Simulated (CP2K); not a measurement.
# BSiH2O3F3 (SMILES OB(O)O[Si](F)(F)F): PM6

Aim: the vertical singlet–triplet gap of BSiH2O3F3 at PM6, from 2 runs. 

The calculation is run with CP2K 2026.2.

3 further runs of the same task are left out: 1 that didn't finish, 2 set aside as unsound or not needed.

## Step 1: The molecule

The species is BSiH2O3F3 (10 atoms), meant as a singlet with charge 0. As SMILES, `OB(O)O[Si](F)(F)F`. Geometry: a rough force-field guess.

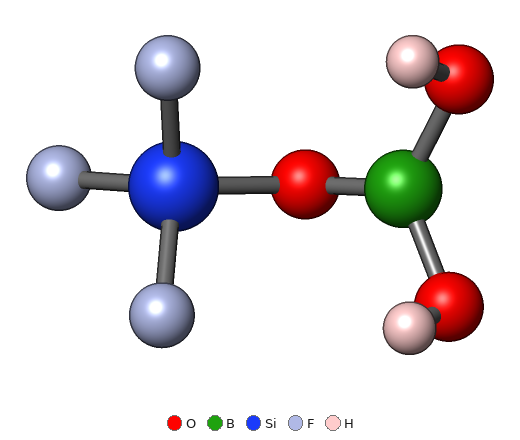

The structure, seen from a chosen angle (oxygen red, boron green, silicon blue, fluorine light blue, hydrogen pink).

## Step 2: Energy and forces at PM6

Contents of molecule.inp:

```
&GLOBAL
  PROJECT molecule
  RUN_TYPE ENERGY_FORCE
  PRINT_LEVEL MEDIUM
&END
&FORCE_EVAL
  METHOD Quickstep
  &DFT
    CHARGE 0
    MULTIPLICITY 1
    # Quickstep
    &QS
      METHOD PM6
      EPS_DEFAULT 1.0E-10
      &SE
        &COULOMB
          CUTOFF [angstrom] 50
          RC_RANGE [angstrom] 0
        &END
        &EXCHANGE
          CUTOFF [angstrom] 50
          RC_RANGE [angstrom] 0
        &END
      &END
    &END
    # no periodic images
    &POISSON
      PERIODIC NONE
      POISSON_SOLVER ANALYTIC
    &END
    &SCF
      SCF_GUESS ATOMIC
      EPS_SCF 1.0E-06
      MAX_SCF 150
      ADDED_MOS 4
      &DIAGONALIZATION
        ALGORITHM STANDARD
      &END
      &MIXING
        METHOD DIRECT_P_MIXING
        ALPHA 0.4
      &END
    &END
    &PRINT
      &MOMENTS
        PERIODIC F
        REFERENCE COM
        MAX_MOMENT 1
      &END
      &MO ON
        ENERGIES T
        OCCUPATION_NUMBERS T
        NDIGITS 6
        &EACH
          QS_SCF 0
        &END
        ADD_LAST NUMERIC
      &END
      &HIRSHFELD OFF
      &END
    &END
  &END
  # structure
  &SUBSYS
    &CELL
      ABC [angstrom] 14.6 16.8 15.3
      PERIODIC NONE
    &END
    &COORD
      O      0.127300     1.515000    -1.464000
      B     -0.637000     0.926700    -0.366800
      O     -1.030100     1.725700     0.791600
      O     -1.025500    -0.443400    -0.490000
      Si     0.142600    -1.462300     0.153200
      F      0.400500    -1.058800     1.793400
      F      1.602200    -1.251800    -0.691400
      F     -0.302100    -3.050200     0.053200
      H      1.041900     1.434300    -1.231900
      H     -0.236700     1.613500     1.455800
    &END
    &TOPOLOGY
      &CENTER_COORDINATES
      &END
    &END
  &END
  &PRINT
    &FORCES ON
    &END
  &END
&END
```

Run with:

```sh
OMP_NUM_THREADS=1 cp2k.psmp -i molecule.inp > molecule.out 2>&1
```

Output:

```text
CP2K| version string:                                       CP2K version 2026.2
[...]
 GLOBAL| Method name                                                        CP2K
[...]
 GLOBAL| Run type                                                   ENERGY_FORCE
[...]
                             - Atoms:                                         10
[...]
                             - Spherical basis functions:                     39
[...]
 Number of electrons:                                                         48
[...]
     1 P_Mix/Diag. 0.40E+00    0.0     0.80535106       -82.2716639926 -8.23E+01
[...]
    16 DIIS/Diag.  0.25E-06    0.0     0.00000057       -90.1233325181 -6.30E-11
  *** SCF run converged in    16 steps ***
  Core-core repulsion energy [eV]:                           4679.43642498189274
  Core Hamiltonian energy [eV]:                             -4162.53909306715923
  Two-electron integral energy [eV]:                        -5938.55585499612062
  Electronic energy [eV]:                                   -7131.81702056521863
  Total energy [eV]:                                        -2452.38059558332634
  Atomic reference energy [eV]:                              2431.62234065715120
  Heat of formation [kcal/mol]:                              -478.69676855886155
[...]
 SE_DIPOLE| Moment [Debye]         -2.02975608      -0.20642826      -1.22073250
 SE_DIPOLE| Derivative [a.u.]       0.00000000       0.00000000       0.00000000
 ENERGY| Total FORCE_EVAL ( QS ) energy [hartree]            -90.123332518146626
 FORCES| Atomic forces [hartree/bohr]
 FORCES|   Atom     x               y               z               |f|
 FORCES|      1 -2.55597617E-02 -1.85307342E-02  3.80280948E-02   4.94249484E-02
 FORCES|      2 -9.70808600E-03  3.76547867E-02 -8.49804575E-03   3.98038525E-02
 FORCES|      3  3.78518759E-02 -3.00795732E-02 -1.78579039E-02   5.15407602E-02
 FORCES|      4  3.50248477E-02  1.89160758E-03  1.98211729E-02   4.02889194E-02
 FORCES|      5  2.88226954E-02 -2.94730145E-02  1.77626806E-02   4.48878511E-02
 FORCES|      6 -7.58479339E-03 -1.41804798E-02 -6.32805433E-02   6.52919770E-02
 FORCES|      7 -5.26444622E-02 -6.46389043E-03  3.33196206E-02   6.26371966E-02
 FORCES|      8  1.05523330E-02  4.50465689E-02  2.03458373E-03   4.63107399E-02
 FORCES|      9  9.25656032E-03  5.84139532E-03 -8.63958592E-03   1.39444703E-02
 FORCES|     10 -2.60112091E-02  8.29333351E-03 -1.26900737E-02   3.01064835E-02
 FORCES| Sum     2.44249065E-15  1.44328993E-15  8.46545056E-16
 FORCES| Total atomic force                                       2.96065617E-15
[...]
```

Run time: 0.42 s. Hardware: 1 thread of Arm Neoverse N1, shared host; peak memory 0.14 GiB.

## Step 3: The triplet, same level

Contents of job.inp:

```
&GLOBAL
    PROJECT_NAME job
    RUN_TYPE ENERGY_FORCE
    PRINT_LEVEL MEDIUM
&END GLOBAL

&FORCE_EVAL
    METHOD QS
    &DFT
        CHARGE 0
        MULTIPLICITY 3
        UNRESTRICTED_KOHN_SHAM T
        &QS
            METHOD PM6
            EPS_DEFAULT 1.0E-10
            &SE
                &COULOMB
                    CUTOFF [angstrom] 50
                    RC_RANGE [angstrom] 0
                &END COULOMB
                &EXCHANGE
                    CUTOFF [angstrom] 50
                    RC_RANGE [angstrom] 0
                &END EXCHANGE
            &END SE
        &END QS
        &POISSON
            PERIODIC NONE
            POISSON_SOLVER ANALYTIC
        &END POISSON
        # SCF settings
        &SCF
            SCF_GUESS ATOMIC
            EPS_SCF 1.0E-06
            MAX_SCF 30
            &OT ON
                MINIMIZER DIIS
                PRECONDITIONER FULL_ALL
            &END OT
            &OUTER_SCF
                EPS_SCF 1.0E-06
                MAX_SCF 10
            &END OUTER_SCF
        &END SCF
        &PRINT
            &MOMENTS
                PERIODIC F
                REFERENCE COM
                MAX_MOMENT 1
            &END MOMENTS
            &MO_CUBES
                NLUMO 5
                NHOMO -1
                WRITE_CUBE F
            &END MO_CUBES
            &HIRSHFELD OFF
            &END HIRSHFELD
        &END PRINT
    &END DFT
    &SUBSYS
        # vacuum box
        &CELL
            ABC [angstrom] 14.6 16.8 15.3
            PERIODIC NONE
        &END CELL
        &COORD
            O      0.127300     1.515000    -1.464000
            B     -0.637000     0.926700    -0.366800
            O     -1.030100     1.725700     0.791600
            O     -1.025500    -0.443400    -0.490000
            Si     0.142600    -1.462300     0.153200
            F      0.400500    -1.058800     1.793400
            F      1.602200    -1.251800    -0.691400
            F     -0.302100    -3.050200     0.053200
            H      1.041900     1.434300    -1.231900
            H     -0.236700     1.613500     1.455800
        &END COORD
        &TOPOLOGY
            &CENTER_COORDINATES
            &END CENTER_COORDINATES
        &END TOPOLOGY
    &END SUBSYS
    # extra output
    &PRINT
        &FORCES ON
        &END FORCES
    &END PRINT
&END FORCE_EVAL
```

Run with:

```sh
OMP_NUM_THREADS=1 cp2k.psmp -i job.inp > job.out 2>&1
```

Output:

```text
CP2K| version string:                                       CP2K version 2026.2
[...]
 GLOBAL| Method name                                                        CP2K
[...]
 GLOBAL| Run type                                                   ENERGY_FORCE
[...]
                             - Atoms:                                         10
[...]
                             - Spherical basis functions:                     39
[...]
 Number of electrons:                                                         25
[...]
     1 OT DIIS     0.15E+00    0.0     0.14616901       -81.9762861864 -8.20E+01
[...]
     1 OT DIIS     0.15E+00    0.1     0.00000079       -89.9347303681 -1.89E-09
  *** SCF run converged in     1 steps ***
  Core-core repulsion energy [eV]:                           4679.43642498189274
  Core Hamiltonian energy [eV]:                             -4128.89184379516701
  Two-electron integral energy [eV]:                        -5995.58610253566167
  Electronic energy [eV]:                                   -7126.68489506299829
  Total energy [eV]:                                        -2447.24847008110464
  Atomic reference energy [eV]:                              2431.62234065715120
  Heat of formation [kcal/mol]:                              -360.34713355875465
[...]
 SE_DIPOLE| Moment [Debye]         -1.86150992      -2.53072748      -0.65717853
 SE_DIPOLE| Derivative [a.u.]       0.00000000       0.00000000       0.00000000
 *** WARNING in qs_scf_post_se.F:140 :: Printing of MO cube files not ***
 *** implemented for Semi-Empirical method.                           ***
 ENERGY| Total FORCE_EVAL ( QS ) energy [hartree]            -89.934730368228898
 FORCES| Atomic forces [hartree/bohr]
 FORCES|   Atom     x               y               z               |f|
 FORCES|      1 -1.29116781E-02  1.01215724E-02 -1.96212137E-02   2.55763501E-02
 FORCES|      2 -1.03772464E-02  2.15007867E-03  5.05187869E-03   1.17401686E-02
 FORCES|      3  8.92206408E-03  5.04748594E-03  1.80571055E-02   2.07638966E-02
 FORCES|      4  2.86949807E-02 -2.04119940E-02  1.59214974E-02   3.86464163E-02
 FORCES|      5  2.41676709E-02 -2.80883816E-02  1.61247772E-02   4.04109136E-02
 FORCES|      6 -7.92067765E-03 -1.34954081E-02 -6.06768524E-02   6.26621384E-02
 FORCES|      7 -5.05057749E-02 -5.86350169E-03  3.09731718E-02   5.95361345E-02
 FORCES|      8  1.14606120E-02  4.47465497E-02  2.44397552E-03   4.62555116E-02
 FORCES|      9  2.52601936E-02  1.55714430E-03 -2.36339706E-03   2.54182558E-02
 FORCES|     10 -1.67901442E-02  4.23645438E-03 -5.91094299E-03   1.82974243E-02
 FORCES| Sum    -8.04911693E-16  3.88578059E-16  9.15933995E-16
 FORCES| Total atomic force                                       1.27976983E-15
[...]
```

It took 1.8 s on 1 thread of Arm Neoverse N1, shared host; peak memory 0.14 GiB.

## Step 4: Outcome

Level: PM6.

| quantity | value |
| --- | --- |
| singlet: total energy | -90.12333 Eh |
| singlet: dipole moment | 2.38 D |
| singlet: HOMO energy | -11.91 eV |
| singlet: LUMO energy | -1.07 eV |
| singlet: HOMO–LUMO gap | 10.84 eV |
| singlet: heat of formation at this unrelaxed shape | -478.7 kcal/mol |
| singlet: largest force on an atom | 3.357 eV/Å |
| triplet: total energy | -89.93473 Eh |
| triplet: dipole moment | 3.21 D |
| triplet: heat of formation at this unrelaxed shape | -360.3 kcal/mol |
| triplet: largest force on an atom | 3.222 eV/Å |
| vertical energy of the triplet above the singlet | 5.132 eV |

**Reading.** At this shape the triplet lies 5.13 eV (118 kcal/mol) above the singlet. The largest force (singlet) is 3.36 eV/Å: the shape isn't a stationary point for this species at this level.
